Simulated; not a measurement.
C$_{4}$H$_{8}$O: geometry relaxation

C$_{4}$H$_{8}$O, SMILES CC(C)C=O, computed with B3LYP/6-31G*, RKS.

The geometry comes from this level: PBE0-D4/def2-TZVP. Figures and captions count atoms from 1; the log counts them from 0 in places.

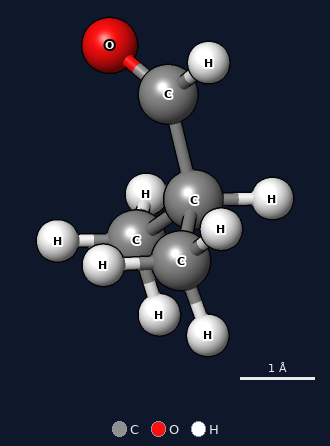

The input geometry (ball-and-stick view, seen at an oblique angle). Bond lengths as drawn: C–C 1.50 to 1.53 Å, C–H 1.09 to 1.11 Å and C–O 1.20 Å.

## Input
```yaml
basis:
  gaussian: {orbitals: "6-31G*"}
crystal:
  periodic: [false, false, false]
  atoms:
    - {symbol: C, position_ang: [-1.381890, -0.060120, 0.178630]}
    - {symbol: C, position_ang: [0.126100, -0.300370, 0.217550]}
    - {symbol: C, position_ang: [0.759150, -0.327380, -1.158660]}
    - {symbol: C, position_ang: [0.762740, 0.720380, 1.121830]}
    - {symbol: O, position_ang: [1.669920, 1.445690, 0.821110]}
    - {symbol: H, position_ang: [-1.882400, -0.862960, -0.365580]}
    - {symbol: H, position_ang: [-1.810770, -0.017890, 1.183180]}
    - {symbol: H, position_ang: [-1.609660, 0.881990, -0.326920]}
    - {symbol: H, position_ang: [0.292210, -1.264100, 0.723450]}
    - {symbol: H, position_ang: [0.607690, 0.625740, -1.670150]}
    - {symbol: H, position_ang: [1.835080, -0.495170, -1.096120]}
    - {symbol: H, position_ang: [0.317130, -1.117560, -1.769110]}
    - {symbol: H, position_ang: [0.314690, 0.771760, 2.140810]}
hamiltonian: {xc: {name: B3LYP}}
relax: {f_tol: 0.002}
output: {orbitals: {seedname: orbitals}}
```

Hardware: 1 thread of Arm Neoverse V2, 24 GiB of memory available, shared host.

Launch command:
```bash
dft run in.yaml --threads 1 --pin off --max-ram 3480MiB --events-out events.jsonl --progress --plain --runs-dir runs
```

## Log
```
The last accepted step is kept in runs//last_step.txt (removed where the run ends without a failure and the disk answers)
Functional definition: B3LYP
  name "B3LYP"
  parameter a0 = 0.2
  parameter ax = 0.72
  parameter ac = 0.81
  exchange = (1 - a0 - ax)*slater_x + ax*b88_x + a0*exact_x
  correlation = (1 - ac)*vwn_rpa_c + ac*lyp_c
1068 factors; integrals over basis functions are off by at most 3.9e-4 eV
mean field evaluation 1: about -6317.4764 eV, gradient 6.1e1 eV
mean field evaluation 2: about -6309.5741 eV, gradient 8.8e1 eV
mean field evaluation 4: about -6325.4780 eV, gradient 4.0e0 eV
mean field evaluation 8: about -6325.5243 eV, gradient 5.4e-2 eV
mean field -6325.52430864 eV, -232.4587307480 hartree, gradient 4.0e-5 eV, S^2 0.000000; 0 other end points of the search recorded, 0 dependent functions left out
the calculation of the forces begins
reference -6325.52449596 eV, -232.4587376322 hartree; 20, 20 occupied and 71, 71 virtual orbitals, 1068 factors
relax step   1: F+E_penalty+E_count = -6325.52430864 eV  Δ(F+E_penalty+E_count) = +0.000e0 eV  max|allowed force component| = 8.032e-1 eV/Å  Δτ_max = 0.0000 Å  (25 SCF iters, accepted)
these checks for a lower state are left out or cut short: starts, cluster_reference, orbital_swaps, neighbouring_geometries, increment
1068 factors; integrals over basis functions are off by at most 4.0e-4 eV
mean field evaluation 16: about -6325.5214 eV, gradient 1.0e0 eV
mean field -6325.53943489 eV, -232.4592866277 hartree, gradient 1.4e-5 eV, S^2 0.000000; 0 other end points of the search recorded, 0 dependent functions left out
the calculation of the forces begins
reference -6325.53962248 eV, -232.4592935215 hartree; 20, 20 occupied and 71, 71 virtual orbitals, 1068 factors
relax step   2: F+E_penalty+E_count = -6325.53943489 eV  Δ(F+E_penalty+E_count) = -1.513e-2 eV  max|allowed force component| = 1.439e-1 eV/Å  Δτ_max = 0.0187 Å  (30 SCF iters, accepted)
these checks for a lower state are left out or cut short: starts, cluster_reference, orbital_swaps, neighbouring_geometries, increment
1068 factors; integrals over basis functions are off by at most 4.0e-4 eV
mean field -6325.54015334 eV, -232.4593130302 hartree, gradient 1.3e-5 eV, S^2 0.000000; 0 other end points of the search recorded, 0 dependent functions left out
the calculation of the forces begins
reference -6325.54034105 eV, -232.4593199284 hartree; 20, 20 occupied and 71, 71 virtual orbitals, 1068 factors
relax step   3: F+E_penalty+E_count = -6325.54015334 eV  Δ(F+E_penalty+E_count) = -7.184e-4 eV  max|allowed force component| = 1.335e-1 eV/Å  Δτ_max = 0.0145 Å  (30 SCF iters, accepted)
these checks for a lower state are left out or cut short: starts, cluster_reference, orbital_swaps, neighbouring_geometries, increment
1068 factors; integrals over basis functions are off by at most 4.0e-4 eV
mean field evaluation 32: about -6325.5405 eV, gradient 9.4e-2 eV
mean field -6325.54055319 eV, -232.4593277243 hartree, gradient 1.4e-5 eV, S^2 0.000000; 0 other end points of the search recorded, 0 dependent functions left out
the calculation of the forces begins
reference -6325.54074097 eV, -232.4593346251 hartree; 20, 20 occupied and 71, 71 virtual orbitals, 1068 factors
relax step   4: F+E_penalty+E_count = -6325.54055319 eV  Δ(F+E_penalty+E_count) = -3.998e-4 eV  max|allowed force component| = 8.554e-2 eV/Å  Δτ_max = 0.0126 Å  (30 SCF iters, accepted)
these checks for a lower state are left out or cut short: starts, cluster_reference, orbital_swaps, neighbouring_geometries, increment
1068 factors; integrals over basis functions are off by at most 4.0e-4 eV
mean field -6325.54081454 eV, -232.4593373288 hartree, gradient 1.6e-5 eV, S^2 0.000000; 0 other end points of the search recorded, 0 dependent functions left out
the calculation of the forces begins
reference -6325.54100227 eV, -232.4593442279 hartree; 20, 20 occupied and 71, 71 virtual orbitals, 1068 factors
relax step   5: F+E_penalty+E_count = -6325.54081454 eV  Δ(F+E_penalty+E_count) = -2.614e-4 eV  max|allowed force component| = 1.016e-2 eV/Å  Δτ_max = 0.0043 Å  (24 SCF iters, accepted)
these checks for a lower state are left out or cut short: starts, cluster_reference, orbital_swaps, neighbouring_geometries, increment
1068 factors; integrals over basis functions are off by at most 4.0e-4 eV
mean field -6325.54081885 eV, -232.4593374873 hartree, gradient 4.3e-5 eV, S^2 0.000000; 0 other end points of the search recorded, 0 dependent functions left out
the calculation of the forces begins
reference -6325.54100658 eV, -232.4593443862 hartree; 20, 20 occupied and 71, 71 virtual orbitals, 1068 factors
relax step   6: F+E_penalty+E_count = -6325.54081885 eV  Δ(F+E_penalty+E_count) = -4.313e-6 eV  max|allowed force component| = 6.403e-3 eV/Å  Δτ_max = 0.0020 Å  (20 SCF iters, accepted)
these checks for a lower state are left out or cut short: starts, cluster_reference, orbital_swaps, neighbouring_geometries, increment
1068 factors; integrals over basis functions are off by at most 4.0e-4 eV
mean field -6325.54082275 eV, -232.4593376304 hartree, gradient 2.0e-5 eV, S^2 0.000000; 0 other end points of the search recorded, 0 dependent functions left out
the calculation of the forces begins
reference -6325.54101048 eV, -232.4593445295 hartree; 20, 20 occupied and 71, 71 virtual orbitals, 1068 factors
relax step   7: F+E_penalty+E_count = -6325.54082275 eV  Δ(F+E_penalty+E_count) = -3.895e-6 eV  max|allowed force component| = 2.306e-3 eV/Å  Δτ_max = 0.0005 Å  (20 SCF iters, accepted)
these checks for a lower state are left out or cut short: starts, cluster_reference, orbital_swaps, neighbouring_geometries, increment
1068 factors; integrals over basis functions are off by at most 4.0e-4 eV
mean field -6325.54082365 eV, -232.4593376637 hartree, gradient 1.7e-5 eV, S^2 0.000000; 0 other end points of the search recorded, 0 dependent functions left out
the calculation of the forces begins
reference -6325.54101139 eV, -232.4593445627 hartree; 20, 20 occupied and 71, 71 virtual orbitals, 1068 factors
relax step   8: F+E_penalty+E_count = -6325.54082365 eV  Δ(F+E_penalty+E_count) = -9.042e-7 eV  max|allowed force component| = 1.383e-3 eV/Å  Δτ_max = 0.0004 Å  (19 SCF iters, accepted)
1068 factors; integrals over basis functions are off by at most 4.0e-4 eV
mean field evaluation 64: about -6325.5408 eV, gradient 5.7e-2 eV
```

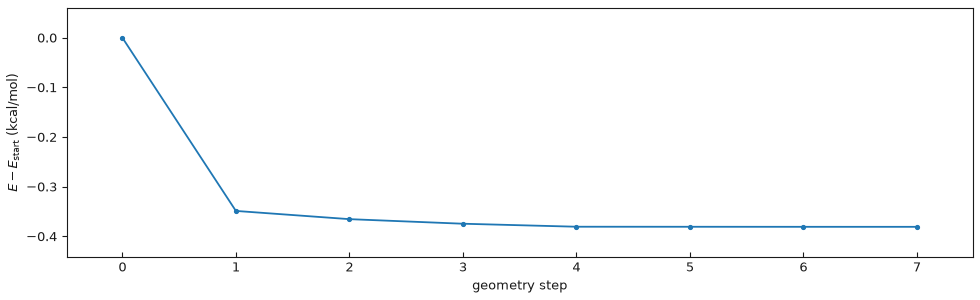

Progress of the relaxation, step by step (the first geometry is step 0 here and step 1 in the log).

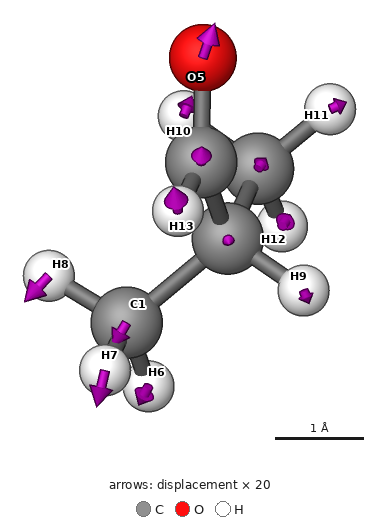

The starting structure with the displacements as pink arrows, magnified 20 times (ball-and-stick view, seen at a tilt). The two geometries are laid on each other by the best rigid fit. The largest moves after the best rigid fit, 0.022 Å, are those of O5 and H7. Largest moves by element: H 0.022 Å, O 0.022 Å, C 0.016 Å. Among the contacts that change: C1–C2 1.528 → 1.542 Å, C2–C3 1.515 → 1.529 Å, C2–C4 1.505 → 1.518 Å, C4–O5 1.200 → 1.211 Å. Over 7 geometry steps the energy falls by 0.38 kcal/mol. The largest force component goes from 0.8 to 0.0014 eV/Å. (Atoms are counted from 1 in the order of the input.)

```
mean field -6325.54082365 eV, -232.4593376637 hartree, gradient 1.7e-5 eV, S^2 0.000000; 1 other end points of the search recorded, 0 dependent functions left out
the calculation of the forces begins
reference -6325.54101139 eV, -232.4593445627 hartree; 20, 20 occupied and 71, 71 virtual orbitals, 1068 factors
Total energy: -6325.54101139 eV, -232.4593445627 hartree
Atom 0 at    -1.397770    -0.062677     0.180109 Å, force     0.000284    -0.000380     0.000327 eV/Å
Atom 1 at     0.124718    -0.302391     0.222334 Å, force     0.000257     0.000706     0.000044 eV/Å
Atom 2 at     0.766181    -0.328302    -1.165585 Å, force    -0.000199    -0.000091     0.000322 eV/Å
Atom 3 at     0.771622     0.728150     1.130224 Å, force    -0.001383    -0.000651    -0.000236 eV/Å
Atom 4 at     1.690482     1.453935     0.821027 Å, force     0.001231     0.000064    -0.000155 eV/Å
Atom 5 at    -1.895881    -0.867061    -0.370945 Å, force    -0.000080     0.000005     0.000013 eV/Å
Atom 6 at    -1.830420    -0.027736     1.187059 Å, force    -0.000048    -0.000079    -0.000108 eV/Å
Atom 7 at    -1.630226     0.883979    -0.321585 Å, force    -0.000033     0.000046     0.000011 eV/Å
Atom 8 at     0.288103    -1.271994     0.723373 Å, force     0.000159    -0.000007    -0.000117 eV/Å
Atom 9 at     0.618993     0.628342    -1.678154 Å, force     0.000003     0.000060    -0.000077 eV/Å
Atom 10 at     1.844382    -0.500559    -1.098695 Å, force    -0.000044    -0.000006    -0.000077 eV/Å
Atom 11 at     0.323869    -1.119311    -1.780723 Å, force     0.000080     0.000052    -0.000089 eV/Å
Atom 12 at     0.325937     0.785634     2.151580 Å, force    -0.000226     0.000281     0.000143 eV/Å
Dipole moment:    -0.407537    -0.361020     0.019560 e Å
```

## Trajectory as extended XYZ (Å, eV, eV/Å), 8 frames, from step=1 to step=8
```
13
Properties=species:S:1:pos:R:3:forces:R:3 step=1 energy=-6325.52431
C    -1.3819   -0.0601    0.1786   -0.2356   0.0081  -0.0182
C     0.1261   -0.3004    0.2175    0.0157  -0.2061   0.1581
C     0.7591   -0.3274   -1.1587    0.1107  -0.0023  -0.2148
C     0.7627    0.7204    1.1218   -0.5270  -0.3257   0.3880
O     1.6699    1.4457    0.8211    0.8033   0.6410  -0.2551
H    -1.8824   -0.8630   -0.3656   -0.0791  -0.0809  -0.0594
H    -1.8108   -0.0179    1.1832   -0.0662   0.0070   0.1019
H    -1.6097    0.8820   -0.3269   -0.0511   0.0973  -0.0476
H     0.2922   -1.2641    0.7235   -0.0006  -0.1146   0.0211
H     0.6077    0.6257   -1.6702   -0.0065   0.0907  -0.0701
H     1.8351   -0.4952   -1.0961    0.1138  -0.0233  -0.0084
H     0.3171   -1.1176   -1.7691   -0.0298  -0.0810  -0.0843
H     0.3147    0.7718    2.1408   -0.0477  -0.0103   0.0887
13
Properties=species:S:1:pos:R:3:forces:R:3 step=2 energy=-6325.53943
C    -1.3932   -0.0624    0.1792   -0.1158   0.0340  -0.0091
C     0.1245   -0.2996    0.2207    0.0229  -0.0952   0.0425
C     0.7640   -0.3280   -1.1622    0.0459   0.0072  -0.1236
C     0.7695    0.7266    1.1268   -0.0400  -0.0067   0.1439
O     1.6865    1.4542    0.8220    0.0907   0.0768  -0.0440
H    -1.8942   -0.8663   -0.3681   -0.0030  -0.0296  -0.0172
H    -1.8264   -0.0230    1.1848   -0.0072  -0.0006   0.0333
H    -1.6264    0.8819   -0.3251   -0.0070   0.0253  -0.0123
H     0.2889   -1.2676    0.7241    0.0030  -0.0205   0.0058
H     0.6159    0.6264   -1.6774   -0.0046   0.0251  -0.0112
H     1.8419   -0.4983   -1.0982    0.0282  -0.0069   0.0119
H     0.3233   -1.1192   -1.7767   -0.0141  -0.0255  -0.0155
H     0.3257    0.7754    2.1501    0.0012   0.0165  -0.0044
13
Properties=species:S:1:pos:R:3:forces:R:3 step=3 energy=-6325.54015
C    -1.3962   -0.0624    0.1810   -0.0225   0.0141   0.0040
C     0.1257   -0.3028    0.2220    0.0350  -0.0545   0.0212
C     0.7660   -0.3286   -1.1661    0.0138   0.0064  -0.0198
C     0.7746    0.7237    1.1322   -0.0827   0.1335  -0.0340
O     1.6887    1.4559    0.8229    0.0123  -0.0528   0.0169
H    -1.8960   -0.8666   -0.3689    0.0080  -0.0006   0.0010
H    -1.8287   -0.0262    1.1881    0.0052  -0.0017  -0.0015
H    -1.6296    0.8840   -0.3212    0.0076  -0.0038   0.0029
H     0.2890   -1.2730    0.7226   -0.0091  -0.0046  -0.0143
H     0.6195    0.6281   -1.6791   -0.0020  -0.0021   0.0087
H     1.8443   -0.5015   -1.1008   -0.0026  -0.0004   0.0040
H     0.3234   -1.1189   -1.7823   -0.0021   0.0006   0.0082
H     0.3192    0.7884    2.1495    0.0392  -0.0341   0.0027
13
Properties=species:S:1:pos:R:3:forces:R:3 step=4 energy=-6325.54055
C    -1.3990   -0.0622    0.1799    0.0038  -0.0101  -0.0039
C     0.1245   -0.3019    0.2223   -0.0150   0.0325  -0.0143
C     0.7666   -0.3285   -1.1668   -0.0035   0.0046   0.0156
C     0.7705    0.7302    1.1308    0.0855  -0.0212   0.0028
O     1.6921    1.4546    0.8232   -0.0710  -0.0312   0.0072
H    -1.8968   -0.8683   -0.3697    0.0039   0.0100   0.0058
H    -1.8319   -0.0258    1.1871    0.0086  -0.0015  -0.0117
H    -1.6328    0.8836   -0.3236    0.0092  -0.0124   0.0060
H     0.2881   -1.2715    0.7242   -0.0003   0.0166  -0.0056
H     0.6192    0.6278   -1.6808   -0.0004  -0.0109   0.0108
H     1.8452   -0.5002   -1.0995   -0.0123   0.0021   0.0020
H     0.3252   -1.1205   -1.7821    0.0017   0.0085   0.0124
H     0.3291    0.7827    2.1549   -0.0101   0.0132  -0.0271
13
Properties=species:S:1:pos:R:3:forces:R:3 step=5 energy=-6325.54082
C    -1.3976   -0.0625    0.1800   -0.0086   0.0013  -0.0008
C     0.1247   -0.3021    0.2221    0.0023  -0.0043   0.0032
C     0.7661   -0.3283   -1.1658    0.0038   0.0019  -0.0075
C     0.7716    0.7279    1.1304    0.0023   0.0077   0.0102
O     1.6904    1.4543    0.8222   -0.0043  -0.0057  -0.0025
H    -1.8962   -0.8676   -0.3696    0.0019   0.0007   0.0004
H    -1.8302   -0.0260    1.1870    0.0022  -0.0008  -0.0010
H    -1.6306    0.8834   -0.3230    0.0026  -0.0018   0.0011
H     0.2883   -1.2716    0.7235   -0.0011   0.0019  -0.0034
H     0.6187    0.6281   -1.6790   -0.0005  -0.0014   0.0031
H     1.8445   -0.5001   -1.0991   -0.0018   0.0000   0.0016
H     0.3242   -1.1196   -1.7809   -0.0005   0.0006   0.0027
H     0.3261    0.7840    2.1522    0.0017   0.0000  -0.0070
13
Properties=species:S:1:pos:R:3:forces:R:3 step=6 energy=-6325.54082
C    -1.3976   -0.0627    0.1801   -0.0064   0.0021  -0.0006
C     0.1247   -0.3025    0.2224    0.0020  -0.0030   0.0001
C     0.7661   -0.3285   -1.1655    0.0025   0.0030  -0.0040
C     0.7714    0.7281    1.1302    0.0049   0.0060   0.0046
O     1.6900    1.4545    0.8208   -0.0064  -0.0054   0.0028
H    -1.8962   -0.8668   -0.3709    0.0026   0.0009  -0.0006
H    -1.8307   -0.0276    1.1869    0.0026   0.0002   0.0000
H    -1.6295    0.8842   -0.3215   -0.0010  -0.0025   0.0005
H     0.2885   -1.2719    0.7236   -0.0012  -0.0004  -0.0007
H     0.6189    0.6282   -1.6782    0.0000  -0.0023   0.0015
H     1.8444   -0.5006   -1.0989   -0.0015   0.0002   0.0012
H     0.3241   -1.1195   -1.7809   -0.0010   0.0001   0.0014
H     0.3260    0.7850    2.1519    0.0029   0.0010  -0.0062
13
Properties=species:S:1:pos:R:3:forces:R:3 step=7 energy=-6325.54082
C    -1.3977   -0.0627    0.1801   -0.0023   0.0005   0.0003
C     0.1247   -0.3024    0.2223    0.0012  -0.0005   0.0002
C     0.7662   -0.3284   -1.1656    0.0010   0.0010  -0.0015
C     0.7716    0.7281    1.1302   -0.0003   0.0019   0.0018
O     1.6902    1.4542    0.8210   -0.0008  -0.0018   0.0005
H    -1.8960   -0.8670   -0.3709    0.0010   0.0004  -0.0002
H    -1.8305   -0.0276    1.1870    0.0009  -0.0001  -0.0002
H    -1.6300    0.8841   -0.3216   -0.0001  -0.0010   0.0002
H     0.2883   -1.2720    0.7235   -0.0006   0.0000  -0.0006
H     0.6189    0.6283   -1.6782    0.0000  -0.0009   0.0007
H     1.8444   -0.5005   -1.0988   -0.0007   0.0001   0.0003
H     0.3239   -1.1194   -1.7808   -0.0002   0.0001   0.0005
H     0.3260    0.7853    2.1517    0.0011   0.0004  -0.0022
13
Properties=species:S:1:pos:R:3:forces:R:3 step=8 energy=-6325.54082
C    -1.3978   -0.0627    0.1801    0.0003  -0.0004   0.0003
C     0.1247   -0.3024    0.2223    0.0003   0.0007   0.0000
C     0.7662   -0.3283   -1.1656   -0.0002  -0.0001   0.0003
C     0.7716    0.7281    1.1302   -0.0014  -0.0007  -0.0002
O     1.6905    1.4539    0.8210    0.0012   0.0001  -0.0002
H    -1.8959   -0.8671   -0.3709   -0.0001   0.0000   0.0000
H    -1.8304   -0.0277    1.1871    0.0000  -0.0001  -0.0001
H    -1.6302    0.8840   -0.3216    0.0000   0.0000   0.0000
H     0.2881   -1.2720    0.7234    0.0002   0.0000  -0.0001
H     0.6190    0.6283   -1.6782    0.0000   0.0001  -0.0001
H     1.8444   -0.5006   -1.0987    0.0000   0.0000  -0.0001
H     0.3239   -1.1193   -1.7807    0.0001   0.0001  -0.0001
H     0.3259    0.7856    2.1516   -0.0002   0.0003   0.0001
```

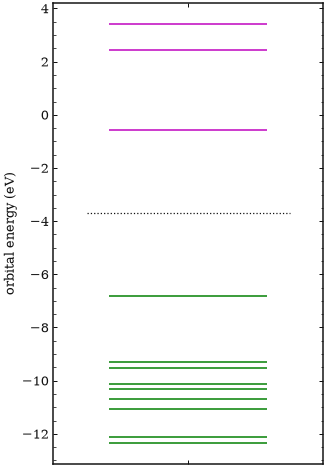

Orbital energies near the frontier; the dotted line parts filled from empty levels, and levels within 0.02 eV of each other stand side by side. Highest filled −6.82 eV, lowest empty −0.57 eV, 6.25 eV apart.

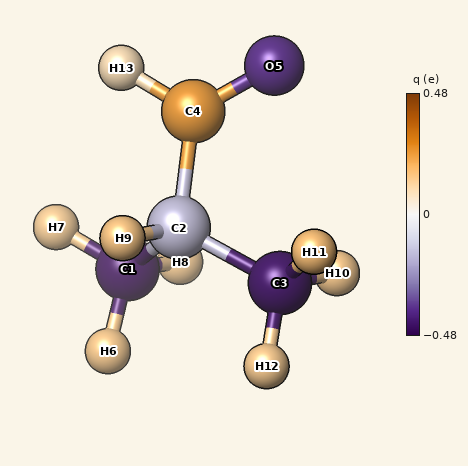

Mulliken charges, as the colour of each atom (ball-and-stick view, seen at a tilt; atoms are numbered from 1 in the order of the input). By element: C −0.46 to +0.26, O −0.38 and H +0.10 to +0.16 e.

## Key numbers

| quantity | value |
| --- | --- |
| outcome | converged |
| total energy | −232.459345 hartree |
| basis functions | 91 |
| largest force | 0.002 eV/Å |
| SCF solution under orbital rotations | stable |
| HOMO | −6.82 eV |
| LUMO | −0.57 eV |
| dipole moment | 2.62 D |
| wall time | 35 s |
| peak memory | 0.18 GiB |
